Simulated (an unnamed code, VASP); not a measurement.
# Te2W (WTe2 monolayer): VASP beside the unnamed code

Wanted: the spread between two codes on one cell, functional and k mesh.

Main program and level: unnamed code; plane waves, with VASP 6.6.1 beside it; band structure at PBE and single point at PBE.

### 1. The starting structure

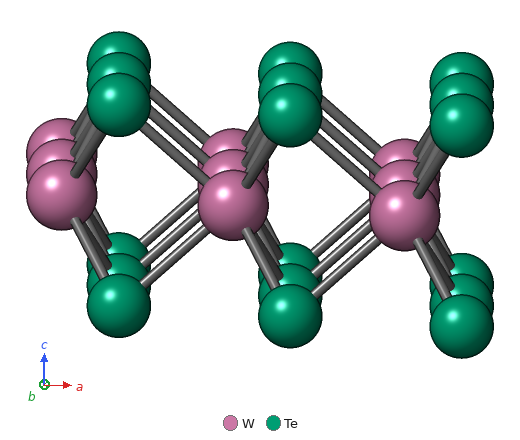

The starting structure, seen nearly edge on (tungsten pink, tellurium teal). 3×3×1 cells are drawn.

The cell holds 3 atoms: 1 W and 2 Te. Its edges and angles: a = 3.550 Å, b = 3.550 Å, c = 12.000 Å, α = 90.0°, β = 90.0°, γ = 120.0°. Vacuum lies along c.

### 2. VASP: band structure, PBE

The same path points are solved in both programs, so levels can be compared one by one.

Lines of VASP's logs that name or quote its potential files are left out.

INCAR reads:

```
SYSTEM = Te2W
PREC = Accurate
ENCUT = 340
EDIFF = 1E-08
NELM = 100
ISMEAR = 0
SIGMA = 0.01
LREAL = .FALSE.
ALGO = Normal
GGA = PE
NBANDS = 19
LASPH = .TRUE.
LORBIT = 11
LWAVE = .TRUE.
LCHARG = .FALSE.
KPAR = 8
```

POSCAR reads:

```
Te2W
1.0
    3.5500000000      0.0000000000      0.0000000000
   -1.7750000000      3.0743901834      0.0000000000
    0.0000000000      0.0000000000     12.0000000000
W Te
1 2
Direct
    0.3333333333      0.6666666667      0.5000000000
    0.6666666667      0.3333333333      0.6509544716
    0.6666666667      0.3333333333      0.3490455284
```

KPOINTS reads:

```
Automatic mesh
0
Gamma
9 9 1
0 0 0
```

KPOINTS_OPT reads:

```
Line mode
12
Line-mode
Reciprocal
  0.00000000   0.00000000   0.00000000 GAMMA
  0.50000000   0.00000000   0.00000000 M

  0.50000000   0.00000000   0.00000000 M
  0.33333333   0.33333333   0.00000000 K

  0.33333333   0.33333333   0.00000000 K
  0.00000000   0.00000000   0.00000000 GAMMA

  0.00000000   0.00000000   0.00000000 GAMMA
  0.00000000   0.00000000   0.50000000 A

  0.00000000   0.00000000   0.50000000 A
  0.50000000   0.00000000   0.50000000 L

  0.50000000   0.00000000   0.50000000 L
  0.33333333   0.33333333   0.50000000 H

  0.33333333   0.33333333   0.50000000 H
  0.00000000   0.00000000   0.50000000 A

  0.50000000   0.00000000   0.50000000 L
  0.50000000   0.00000000   0.00000000 M

  0.33333333   0.33333333   0.00000000 K
  0.33333333   0.33333333   0.50000000 H
```

The projector-augmented-wave data sets are W_sv_GW and Te_GW (PBE family, release 64).

On the command line:

```bash
$ mpirun -np 8 vasp_std
```

Numbers of over 12 decimals in the logs are rounded to 6 here.

Output:

```text
[banner, memory and clock lines left out]
running    8 mpi-ranks, on    1 nodes
 distrk:  each k-point on    1 cores,    8 groups
 distr:  one band on    1 cores,    1 groups

 POSCAR found type information on POSCAR W Te
 POSCAR found :  2 types and       3 ions
|                                                                             |
|           W    W    AA    RRRRR   N    N  II  N    N   GGGG   !!!           |
|           W    W   A  A   R    R  NN   N  II  NN   N  G    G  !!!           |
|           W    W  A    A  R    R  N N  N  II  N N  N  G       !!!           |
|           W WW W  AAAAAA  RRRRR   N  N N  II  N  N N  G  GGG   !            |
|           WW  WW  A    A  R   R   N   NN  II  N   NN  G    G                |
|           W    W  A    A  R    R  N    N  II  N    N   GGGG   !!!           |
|                                                                             |
|     For optimal performance we recommend to set                             |
|       NCORE = 2 up to number-of-cores-per-socket                            |
|     NCORE specifies how many cores store one orbital (NPAR=cpu/NCORE).      |
|     This setting can greatly improve the performance of VASP for DFT.       |
|     The default, NCORE=1 might be grossly inefficient on modern             |
|     multi-core architectures or massively parallel machines. Do your        |
|     Unfortunately you need to use the default for GW and RPA                |
|     calculations (for HF NCORE is supported but not extensively tested      |
|     yet).                                                                   |
|                                                                             |

 LDA part: xc-table for (Slater+PW92), standard interpolation
 POSCAR, INCAR and KPOINTS ok, starting setup
 FFT: planning ... GRIDC
 FFT: planning ... GRID_SOFT
 FFT: planning ... GRID
 WAVECAR not read
 entering main loop
       N       E                     dE             d eps       ncg     rms          rms(c)
DAV:   1     0.152343792834E+03    0.15234E+03   -0.11207E+04   624   0.824E+02
DAV:   2    -0.133562960739E+02   -0.16570E+03   -0.16280E+03   706   0.238E+02
DAV:   3    -0.231507917316E+02   -0.97945E+01   -0.97078E+01   687   0.559E+01
DAV:   4    -0.233330450045E+02   -0.18225E+00   -0.18163E+00   653   0.837E+00
DAV:   5    -0.233377829186E+02   -0.47379E-02   -0.47371E-02   659   0.138E+00    0.721E+01
DAV:   6    -0.219325297206E+02    0.14053E+01   -0.12528E+01   505   0.148E+01    0.677E+01
DAV:   7    -0.227245976347E+02   -0.79207E+00   -0.14799E+01   546   0.153E+01    0.184E+01
DAV:   8    -0.214921158576E+02    0.12325E+01   -0.53994E+00   559   0.963E+00    0.157E+00
DAV:   9    -0.215146232952E+02   -0.22507E-01   -0.25713E-01   617   0.249E+00    0.193E+00
DAV:  10    -0.215137121975E+02    0.91110E-03   -0.34906E-03   690   0.358E-01    0.122E+00
DAV:  11    -0.215106029910E+02    0.31092E-02   -0.10062E-02   596   0.573E-01    0.118E+00
DAV:  12    -0.215103552059E+02    0.24779E-03   -0.11281E-03   588   0.191E-01    0.593E-02
DAV:  13    -0.215103797060E+02   -0.24500E-04   -0.39224E-04   593   0.830E-02    0.770E-02
DAV:  14    -0.215105346181E+02   -0.15491E-03   -0.33338E-04   561   0.670E-02    0.184E-01
DAV:  15    -0.215105664406E+02   -0.31822E-04   -0.54661E-05   474   0.503E-02    0.779E-02
DAV:  16    -0.215105692606E+02   -0.28200E-05   -0.19058E-05   565   0.187E-02    0.444E-02
DAV:  17    -0.215105696666E+02   -0.40601E-06   -0.42795E-06   597   0.105E-02    0.499E-03
DAV:  18    -0.215105697291E+02   -0.62496E-07   -0.17129E-07   548   0.227E-03    0.541E-03
DAV:  19    -0.215105697916E+02   -0.62495E-07   -0.11686E-07   582   0.194E-03    0.337E-03
DAV:  20    -0.215105697958E+02   -0.42237E-08   -0.11371E-08   429   0.666E-04
   1 F= -.21510570E+02 E0= -.21510570E+02  d E =-.690485E-55
 Start KPOINTS_OPT (optional k-point list driver)
k-point batch [1-12\108]
       N       E                     dE             ncg
DAV:   1    -0.248951773434E+04   -0.67293E+04      632
DAV:   2    -0.449753986247E+04   -0.20080E+04      696
DAV:   3    -0.464103331420E+04   -0.14349E+03      682
DAV:   4    -0.464413621365E+04   -0.31029E+01      625
DAV:   5    -0.464421914482E+04   -0.82931E-01      652
DAV:   6    -0.464422140089E+04   -0.22561E-02      671
DAV:   7    -0.464422142822E+04   -0.27323E-04      660
DAV:   8    -0.464422142916E+04   -0.94820E-06      722
DAV:   9    -0.464422142918E+04   -0.18171E-07      604
DAV:  10    -0.464422142919E+04   -0.30459E-08      513
[...]
k-point batch [97-108\108]
       N       E                     dE             ncg
DAV:   1    -0.275598250005E+04   -0.12126E+05      648
DAV:   2    -0.460533811515E+04   -0.18494E+04      741
DAV:   3    -0.471099282823E+04   -0.10565E+03      631
DAV:   4    -0.471421322733E+04   -0.32204E+01      661
DAV:   5    -0.471430440602E+04   -0.91179E-01      570
DAV:   6    -0.471430871058E+04   -0.43046E-02      743
DAV:   7    -0.471430874776E+04   -0.37183E-04      604
DAV:   8    -0.471430874911E+04   -0.13524E-05      754
DAV:   9    -0.471430874913E+04   -0.20596E-07      521
DAV:  10    -0.471430874914E+04   -0.10350E-08      599
 writing wavefunctions
```

OUTCAR, selected parts (step 2):

```text
ion  position               nearest neighbor table
   1  0.333  0.667  0.500-   2 2.74   3 2.74   2 2.74   3 2.74   2 2.74   3 2.74
   2  0.667  0.333  0.651-   1 2.74   1 2.74   1 2.74   3 3.62
   3  0.667  0.333  0.349-   1 2.74   1 2.74   1 2.74   2 3.62

  LATTYP: Found a hexagonal cell.
 ALAT       =     3.5500000000
 C/A-ratio  =     3.3802816901

 Subroutine GETGRP returns: Found 12 space group operations
 (whereof 12 operations were pure point group operations)

The static configuration has the point symmetry D_3h.

 Found     12 irreducible k-points:

   k-points           NKPTS =     12   k-points in BZ     NKDIM =     12   number of bands    NBANDS=     19

   dimension x,y,z NGX =    24 NGY =   24 NGZ =   72
   dimension x,y,z NGXF=    48 NGYF=   48 NGZF=  144

   ENCUT  =  340.0 eV  24.99 Ry    5.00 a.u.   5.34  5.34 18.04*2*pi/ulx,y,z

   NELECT =      26.0000    total number of electrons

 k-points in reciprocal lattice and weights: Automatic mesh
   0.00000000  0.00000000  0.00000000       0.012
   0.11111111 -0.00000000  0.00000000       0.074
   0.22222222  0.00000000  0.00000000       0.074
   0.33333333 -0.00000000  0.00000000       0.074
   0.44444444  0.00000000  0.00000000       0.074
   0.11111111  0.11111111  0.00000000       0.074
   0.22222222  0.11111111  0.00000000       0.148
   0.33333333  0.11111111  0.00000000       0.148
   0.44444444  0.11111111  0.00000000       0.074
   0.22222222  0.22222222  0.00000000       0.074
   0.33333333  0.22222222  0.00000000       0.148
   0.33333333  0.33333333  0.00000000       0.025

 average (electrostatic) potential at core
       1 -94.0679       2 -91.5683       3 -91.5683

 E-fermi :   2.8025

 k-point     1 :       0.0000    0.0000    0.0000
  band No.  band energies     occupation
    ...
      9       0.8690      2.00000
     10       0.8690      2.00000
     11       1.7808      2.00000
     12       1.7808      2.00000
     13       2.1666      2.00000
     14       5.7570      0.00000
     15       5.7570      0.00000
     16       6.0306      0.00000
     17       6.0306      0.00000
     18       6.2898      0.00000
    ...

 k-point     2 :       0.1111   -0.0000    0.0000
  band No.  band energies     occupation
    ...
      9       0.4612      2.00000
     10       1.0137      2.00000
     11       1.5338      2.00000
     12       1.7774      2.00000
     13       2.1427      2.00000
     14       5.1489      0.00000
     15       5.2379      0.00000
     16       5.6953      0.00000
     17       5.9551      0.00000
     18       6.6491      0.00000
    ...

 k-point     3 :       0.2222    0.0000    0.0000
  band No.  band energies     occupation
    ...
      9      -0.2019      2.00000
     10       1.0158      2.00000
     11       1.3958      2.00000
     12       1.4158      2.00000
     13       1.8996      2.00000
     14       4.3471      0.00000
     15       5.0258      0.00000
     16       5.0606      0.00000
     17       6.3086      0.00000
     18       7.1208      0.00000
    ...

  Total       -0.4325213     -0.4325213     -0.3690512      0.0000000      0.0000000      0.0000000
  in kB       -5.2911432     -5.2911432     -4.5146976      0.0000000      0.0000000      0.0000000
  external PRESSURE =      -5.0323280 kB  Pullay stress =       0.0000000 kB

  energy-cutoff  :      340.00
  volume of cell :      130.97
      direct lattice vectors                 reciprocal lattice vectors
     3.550000000  0.000000000  0.000000000     0.281690141  0.162633879  0.000000000
    -1.775000000  3.074390183  0.000000000     0.000000000  0.325267757  0.000000000
     0.000000000  0.000000000 12.000000000     0.000000000  0.000000000  0.083333333

 POSITION                                       TOTAL-FORCE (eV/Angst)
 -----------------------------------------------------------------------------------
     -0.00000      2.04959      6.00000         0.000000     -0.000000      0.000000
      1.77500      1.02480      7.81145        -0.000000      0.000000      0.066153
      1.77500      1.02480      4.18855        -0.000000      0.000000     -0.066153
 -----------------------------------------------------------------------------------
    total drift:                                0.000001     -0.000000     -0.000000

  FREE ENERGIE OF THE ION-ELECTRON SYSTEM (eV)
  ---------------------------------------------------
  free  energy   TOTEN  =       -21.5105697958 eV

  energy  without entropy=      -21.5105697958  energy(sigma->0) =      -21.51056980

 total charge
# of ion       s       p       d       f       tot
--------------------------------------------------
    1        2.990   5.996   3.084   0.027  12.096
    2        1.601   2.552   0.124   0.000   4.277
    3        1.601   2.552   0.124   0.000   4.277
--------------------------------------------------
tot          6.192  11.101   3.332   0.027  20.651

[... 3 further parts left out ...]
```

### 3. The unnamed code: band structure, PBE

The unnamed code runs on its default PAW (the set named soft_2) files.

The same cell, functional, mesh and smearing now go to the unnamed code, which takes its cutoff from its data sets.

input.yaml reads:

```yaml
crystal:
  lattice:
    - [3.55, 0.0, 0.0]
    - [-1.775, 3.0743901834, 0.0]
    - [0.0, 0.0, 12.0]
  atoms:
    - { symbol: W, position: [0.3333333333, 0.6666666667, 0.5] }
    - { symbol: Te, position: [0.6666666667, 0.3333333333, 0.6509544716] }
    - { symbol: Te, position: [0.6666666667, 0.3333333333, 0.3490455284] }
hamiltonian:
  xc: pbe
  pseudopotentials: { kind: paw }
kpoints:
  mp_grid: { grid: [9, 9, 1] }
  band_path:
    path:
      - [0.0, 0.0, 0.0]
      - [0.13636, 0.0, 0.0]
      - [0.31818, 0.0, 0.0]
      - [0.5, 0.0, 0.0]
      - [0.4697, 0.06061, 0.0]
      - [0.40909, 0.18182, 0.0]
      - [0.34848, 0.30303, 0.0]
      - [0.30303, 0.30303, 0.0]
      - [0.18182, 0.18182, 0.0]
      - [0.06061, 0.06061, 0.0]
      - [0.0, 0.0, 0.0]
      - [0.0, 0.0, 0.18182]
      - [0.0, 0.0, 0.36364]
      - [0.0, 0.0, 0.5]
      - [0.13636, 0.0, 0.5]
      - [0.31818, 0.0, 0.5]
      - [0.5, 0.0, 0.5]
      - [0.4697, 0.06061, 0.5]
      - [0.40909, 0.18182, 0.5]
      - [0.34848, 0.30303, 0.5]
      - [0.33333, 0.33333, 0.5]
      - [0.30303, 0.30303, 0.5]
      - [0.18182, 0.18182, 0.5]
      - [0.06061, 0.06061, 0.5]
      - [0.5, 0.0, 0.5]
      - [0.5, 0.0, 0.31818]
      - [0.5, 0.0, 0.13636]
      - [0.5, 0.0, 0.0]
      - [0.33333, 0.33333, 0.13636]
      - [0.33333, 0.33333, 0.31818]
      - [0.33333, 0.33333, 0.5]
    npoints: 1
scf:
  occupations: { method: gaussian, width: 0.01 }
  n_extra_bands: 7
output:
  forces: true
  eigenvalues: true
  write_density: true
  write_potential: true
  elf: true
  volumetric_format: npy
```

On the command line:

```bash
$ dft run input.yaml --threads 2 --pin off --max-ram 4608MiB --backend cpu --events-out ev --progress --plain --runs-dir out
```

Output:

```text
scf.n_extra_bands = 7 over 23 filled bands (N_el = 46.0): the run solves 30 bands
Engine: dft, aarch64-unknown-linux-gnu
Pseudopotentials: kind: paw
Pseudopotential: W, paw, valence charge 14, recommended cutoff 420 eV (normal), W.paw
Pseudopotential: Te, paw, valence charge 16, recommended cutoff 420 eV (normal), Te.paw
Functional definition: PBE
  parameter kappa = 0.804
  parameter beta = 0.066725
  exchange = pbe_x(kappa = kappa, mu = beta*pi^2/3)
  correlation = pbe_c(beta = beta)
Crystal: 3 atoms, lattice volume = 130.969 Å³
Basis set: ecut = 420 eV, 2543 PW (Γ), exchange–correlation on 48×48×162 points (8 copies of the dense FFT grid, shifted against one another)
Bands: 30, of which v1, the nominal top of the filled ones, is band 23 counted from 1 (22 counted from 0)
Symmetry: 12 space group operations
Space group: P-6m2 (ITA 187), of the structure as read, at distance tolerance 5.1e-5 Å
k-points: 12 of 81 (time reversal used)
Non-local potential: W, projectors of the file, l = 0: 3, l = 1: 2, l = 2: 2, l = 3: 1
Non-local potential: Te, projectors of the file, l = 0: 2, l = 1: 2, l = 2: 2, l = 3: 2
PAW form: soft (Blöchl's): semilocal exchange-correlation on the pseudo side does not see the compensation charge
PAW one-centre angular grid: W, 590 points (default); XC on 64 Gauss nodes
PAW one-centre angular grid: Te, 590 points (default); XC on 64 Gauss nodes
Initial density: superposition of atomic densities (neutral atoms: chi_scale 0, normalization atom), corrected by the library's trained network
Initial wavefunctions: pseudopotential atomic-orbital guess
Functional: x = pbe(κ = 0.804, μ = 0.219515), c = pbe(β = 0.066725)
SCF iter   1: F=—  HF=-24344.923323 eV  |F-HF|=—  |Δ(HF+E_count)|=         —  Δρ=3.41e-3  dr2=7.12e-3  ethr=1.77e-3  ⟨swp⟩=8.7  Hψ=1860  notcnv=0
preconditioner: auto → Resta (q_TF=auto, 2.292 Å⁻¹)  ε∞=3.7  [insulator: Δε(μ)=1.091 eV  Ē_g=8.453 eV  σ=0.010 eV  W_gap=1.00  n_scr=26 (ndim 8)  ℏωp=13.8 eV  f_vac=0.412  D(μ)=0.00/eV (n_scr^D=0)  ε∞_Penn≈3.7  vacuum switching on, ρ_ref=5.2e-3 e/Å³]
SCF iter   2: F=—  HF=-24344.928802 eV  |F-HF|=—  |Δ(HF+E_count)|=   5.48e-3  Δρ=1.88e-3  dr2=2.66e-3  ethr=1.55e-5  ⟨swp⟩=2.9  Hψ=799  notcnv=0  defer=26
SCF iter   3: F=—  HF=-24344.931676 eV  |F-HF|=—  |Δ(HF+E_count)|=   2.87e-3  Δρ=8.01e-4  dr2=3.38e-3  ethr=5.78e-6  ⟨swp⟩=3.7  Hψ=540  notcnv=0  defer=26
SCF iter   4: F=—  HF=-24344.931306 eV  |F-HF|=—  |Δ(HF+E_count)|=   3.70e-4  Δρ=1.60e-4  dr2=5.18e-5  ethr=5.78e-6  ⟨swp⟩=2.1  Hψ=434  notcnv=0  defer=26
SCF iter   5: F=—  HF=-24344.931343 eV  |F-HF|=—  |Δ(HF+E_count)|=   3.68e-5  Δρ=7.66e-5  dr2=1.28e-5  ethr=1.13e-7  ⟨swp⟩=2.5  Hψ=559  notcnv=0  defer=26
SCF iter   6: F=—  HF=-24344.931347 eV  |F-HF|=—  |Δ(HF+E_count)|=   4.53e-6  Δρ=2.17e-5  dr2=1.64e-6  ethr=2.78e-8  ⟨swp⟩=2.0  Hψ=452  notcnv=0  defer=26
SCF iter   7: F=—  HF=-24344.931348 eV  |F-HF|=—  |Δ(HF+E_count)|=   2.67e-7  Δρ=6.03e-6  dr2=1.37e-7  ethr=3.56e-9  ⟨swp⟩=2.0  Hψ=415  notcnv=0  defer=26
SCF iter   8: F=-24344.931348 eV  HF=-24344.931348 eV  |F-HF|=4.31e-9  |Δ(HF+E_count)|=  8.26e-10  Δρ=1.21e-6  dr2=5.39e-9  ethr=2.17e-10  ⟨swp⟩=16.7  Hψ=2521  notcnv=0
SCF 1 converged in 8 iterations: F = -24344.931348 eV  dr2 = 5.39e-9
  greatest PAW one-centre occupation: 0.999 electrons in one spin orbital (limit 2), on the W atom at site 0 (counted from 0), in its partial waves of l = 0
NSCF: frozen V_eff on 31 k-points
WARN: The output density's exchange-correlation potential varies sharply where the density is thin. Do not read a vacuum level from v_tot or v_xc, or from such a field of the output density. On a cell that repeats whose density bears no net charge and no dipole along the vacuum's axis use v_es (v_loc + v_h of the components); under efield.dipole_correction with no amplitude use v_es + v_field, which holds any externa [...]
SCF converged after 8 iterations
Free energy (F): -24344.931348 eV
Harris-Foulkes:  -24344.931348 eV  (|F-HF|=4.31e-9)
Internal energy: -24344.931348 eV  (E = F + TS)
E sigma→0 (E₀):  -24344.931348 eV
Fermi energy:    5.897832 eV
--- Per-component energies (eV) ---
  E_band       = -943.870129
  E_kinetic    = 812.122588
  E_local      = -13045.585789  (includes V_loc(G=0)·N_el)
  E_nonlocal   = -618.320530
  E_hartree    = 6620.855774
  E_xc         = -515.306795
  E_vxc        = -446.877823  (∫ρ·V_xc dr)
  E_paw        = -17888.469256  (= ΣΔE_a)
  E_vpaw       = -886.913160  (= ΣTr[D̂ρ^β])
  E_aug_tail   = -0.000409  (compensation charges beyond the density's cutoff)
  E_ewald      = 289.773070
  E_smearing   = -0.000000  (= −TS)
  E_closure    = 0.000000  (closes the sum)
  Σ components = -24344.931348   (vs F -24344.931348, Δ=0.00e0)
--- Forces (eV/Å), atoms counted from 1 ---
  atom   1  W      0.00000000     0.00000000     0.00000000
  atom   2  Te     0.00000000     0.00000000     0.08068587
  atom   3  Te     0.00000000     0.00000000    -0.08068587
  max |Σ_I F_I| component: 1.39e-17 eV/Å
--- Band table (eV; the first three rows and the last of 12) ---
  k-point 0: bands = [... 19 lower, 3.5385, 4.4506, 4.4506, 4.8321, 8.4213, 8.4213, 8.6919, 8.6919, ... 3 higher]
  k-point 1: bands = [... 19 lower, 3.6830, 4.2033, 4.4427, 4.8080, 7.8122, 7.9039, 8.3576, 8.6192, ... 3 higher]
  k-point 2: bands = [... 19 lower, 3.6848, 4.0645, 4.0744, 4.5653, 7.0125, 7.6947, 7.7248, 8.9724, ... 3 higher]
  k-point 11: bands = [... 19 lower, 2.1585, 2.1662, 3.4664, 5.3596, 6.4361, 7.4404, 8.1988, 9.5875, ... 3 higher]
```

Elapsed: 11 s, on 2 threads of Arm Neoverse N1, shared host; peak memory 0.38 GiB; 20 s of CPU time.

(Continued in part 2 of 2.)

[Lines on the potential files, build, host, timing and source positions are cut from VASP's logs without a mark.]

[Logs are printed without paths, hosts, clocks, repeated set-up lines and the standing remarks that a program may print on its own settings, such as how far it seeks lower states.]

[Hosts, paths, dates, database ids (printed as entryN), source tags and the programs' standing remarks are cut or masked in the printed files.]
